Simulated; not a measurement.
CH$_{5}$OSi: several calculations on one system

**1. Relaxation**

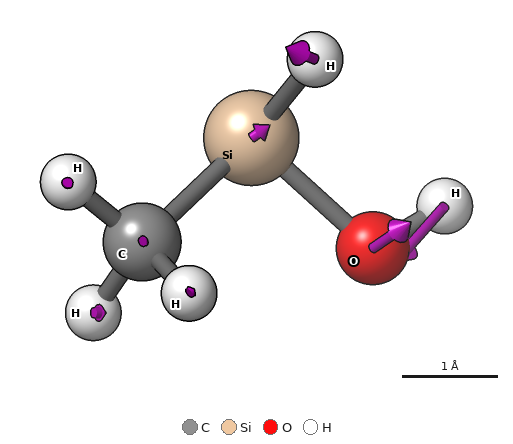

This is a relaxation of CH5OSi (charge −1). The starting structure is drawn; purple arrows show the displacements, 2 times their true length. The two geometries are superimposed by the best rigid fit.

A ball-and-stick model, seen at a tilt.

The run was meant to prepare an end point of a later path (torsion) calculation, from a guessed geometry; whether the relaxed structure still is that end point isn't judged here.

All numbers below come from RKS BHLYP/def2-SVP.

Input
```yaml
crystal:
  periodic: [false, false, false]
  atoms:
    - { symbol: C, position_ang: [-0.58103, 0.81958, -0.48634] }
    - { symbol: Si, position_ang: [0.8817, -0.39406, -0.27911] }
    - { symbol: O, position_ang: [0.05038, -1.67075, 0.58434] }
    - { symbol: H, position_ang: [-1.28534, 0.46186, -1.24265] }
    - { symbol: H, position_ang: [-0.19543, 1.78085, -0.84509] }
    - { symbol: H, position_ang: [-1.15965, 1.01514, 0.42558] }
    - { symbol: H, position_ang: [1.60407, 0.27355, 0.90613] }
    - { symbol: H, position_ang: [0.68531, -2.28616, 0.93714] }
total_charge: -1
basis:
  gaussian: { orbitals: def2-SVP }
hamiltonian:
  xc: { name: BHLYP }
relax:
  f_tol: 0.015
  max_steps: 40
```

Launched with:
```bash
dft run input.yaml --threads 1 --pin off --max-ram 2048MiB --backend cpu --events-out ev --progress --plain --runs-dir out
```

### What did the optimiser do to the structure, and how much energy did it gain?

H8 moves most after the best rigid fit: 0.50 Å. By element the largest moves are H 0.50 Å, O 0.35 Å, Si 0.13 Å, C 0.04 Å. Near-neighbour distances that change, for instance: C1–Si2 1.912 → 1.960 Å, Si2–H7 1.540 → 1.553 Å, Si2–O3 1.751 → 1.762 Å, C1–H4 1.094 → 1.099 Å. Among the angles between lasting bonds that change: C1–Si2–H7 99.6° → 93.5°, Si2–O3–H8 109.7° → 106.3°, Si2–C1–H6 115.2° → 112.5°. Among other motions, groups turn about Si2–O3 by about 65°. The energy falls by 3.24 kcal/mol in 8 accepted moves (11 points after the start). Largest force component: 0.79 eV/Å at the start, 0.011 eV/Å at the end. The line search rejected the trial steps at points 4, 8, 10 of the run, counted from 0. The run took 28 s on 1 thread of Arm Neoverse V1 (shared host), peak memory 0.14 GiB.

Limits of the set-up: the basis has no diffuse functions, which an anion needs.

**2. Relaxation**

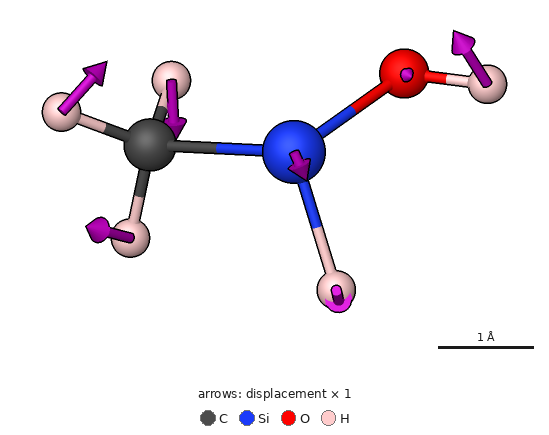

A relaxation of CH5OSi (charge −1). The starting structure is drawn; purple arrows show the displacements, at their true length. The two geometries are superimposed by the best rigid fit.

A ball-and-stick model, seen at a tilt.

The run was meant to prepare an end point of a later path (torsion) calculation, from a guessed geometry; whether the relaxed structure still is that end point isn't judged here.

These are results of RKS BHLYP/def2-SVP, not measurements.

Input file:
```yaml
crystal:
  periodic: [false, false, false]
  atoms:
    - { symbol: C, position_ang: [-0.58103, 0.81958, -0.48634] }
    - { symbol: Si, position_ang: [0.8817, -0.39406, -0.27911] }
    - { symbol: O, position_ang: [2.12308, 0.5424, -1.08447] }
    - { symbol: H, position_ang: [-1.28534, 0.46186, -1.24265] }
    - { symbol: H, position_ang: [-0.19543, 1.78085, -0.84509] }
    - { symbol: H, position_ang: [-1.15965, 1.01514, 0.42558] }
    - { symbol: H, position_ang: [0.55309, -1.38837, -1.40856] }
    - { symbol: H, position_ang: [2.88766, -0.00337, -1.23899] }
total_charge: -1
basis:
  gaussian: { orbitals: def2-SVP }
hamiltonian:
  xc: { name: BHLYP }
relax:
  f_tol: 0.015
  max_steps: 40
output:
  orbitals: {}
```

Command:
```bash
dft run input.yaml --threads 1 --pin off --max-ram 2048MiB --backend cpu --events-out ev --progress --plain --runs-dir out
```

Which element moves most?

Hydrogen: up to 0.81 Å, against 0.36 Å for silicon.

What happened in the run?

The largest move after the best rigid fit is that of H8, 0.81 Å. By element the largest moves are H 0.81 Å, Si 0.36 Å, O 0.14 Å, C 0.07 Å. Some distances before and after: C1–Si2 1.912 → 1.961 Å, Si2–H7 1.540 → 1.553 Å, Si2–O3 1.751 → 1.763 Å, C1–H4 1.094 → 1.100 Å. Among the angles between lasting bonds that change: C1–Si2–H7 99.6° → 93.6°, Si2–C1–H5 108.8° → 112.5°, Si2–O3–H8 109.7° → 106.2°. Among other motions, groups turn about Si2–O3 by about 65°, C1–Si2 by about 55°. The energy falls by 0.236 eV in 14 accepted moves (17 points after the start). The largest force component goes from 1.1 to 0.001 eV/Å. The line search rejected the trial steps at points 7, 10, 14 of the run, counted from 0.

Limits of the set-up: the basis has no diffuse functions, which an anion needs.

**3. Path**

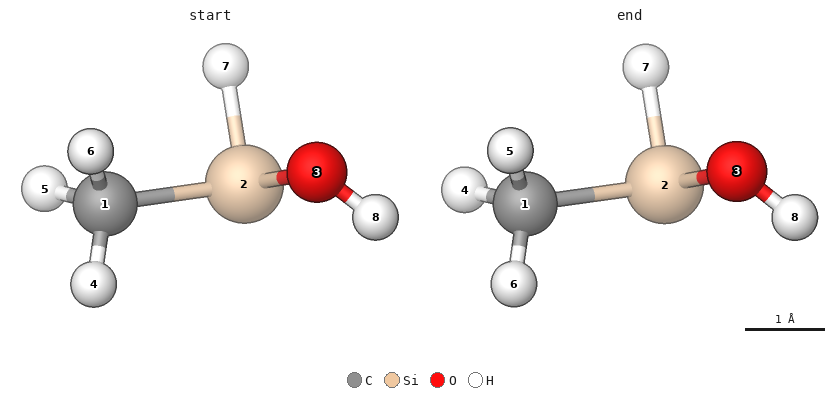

The two relaxed end points of a path for CH5OSi (charge −1). Style: ball-and-stick. Shown from a free direction.

Level of theory: RKS BHLYP/def2-SVP.

Set-up: 7 movable images; climbing image; force threshold 0.03 eV/Å; iteration limit 60.

Start:
```xyz
8

C    -0.5577    0.7846   -0.4868
Si    0.9658   -0.4100   -0.1782
O     0.1828   -1.5709    0.8921
H    -1.2596    0.3714   -1.2250
H    -0.2096    1.7514   -0.8803
H    -1.1285    0.9843    0.4317
H     1.6032    0.5218    0.8890
H     0.4036   -2.4324    0.5575
```

End:
```xyz
8

C    -0.6243    0.7480   -0.4615
Si    0.7371   -0.6617   -0.3923
O     0.3891   -1.2921    1.2167
H    -0.3871    1.4682   -1.2588
H    -0.7001    1.3068    0.4824
H    -1.6216    0.3417   -0.6826
H     1.8803    0.3251   -0.0286
H     0.3266   -2.2359    1.1246
```

Question: Predict the minimum-energy path and its barrier.

Answer: The barrier is about 0.081 eV in both directions, with image 4 at the top; the ends have the same energy. The motion is a rotation about the C1–Si2 bond by about 120°. No bond forms or breaks between the ends. Bond angles that change up to the highest image, for instance: Si2–C1–H6 112.5° → 107.2°, Si2–C1–H5 110.2° → 114.7°. The band converged in 18 iterations. The largest component of the band force went from 380 to 0.015 eV/Å. The climbing image converged on the top of the path. Its vibrational analysis gives one imaginary mode (184i cm⁻¹), as a transition state must have.

Energies of the converged images:

| image | path (Å) | E (eV) |
| --- | --- | --- |
| 0 | 0.00 | 0.000 |
| 1 | 0.37 | 0.012 |
| 2 | 0.75 | 0.042 |
| 3 | 1.12 | 0.070 |
| 4 | 1.50 | 0.081 |
| 5 | 1.89 | 0.069 |
| 6 | 2.28 | 0.041 |
| 7 | 2.67 | 0.012 |
| 8 | 3.06 | 0.000 |

The geometry at the top of the path:

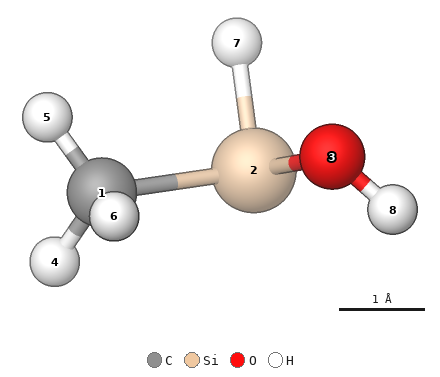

Limits of the set-up: the basis has no diffuse functions, which an anion needs.
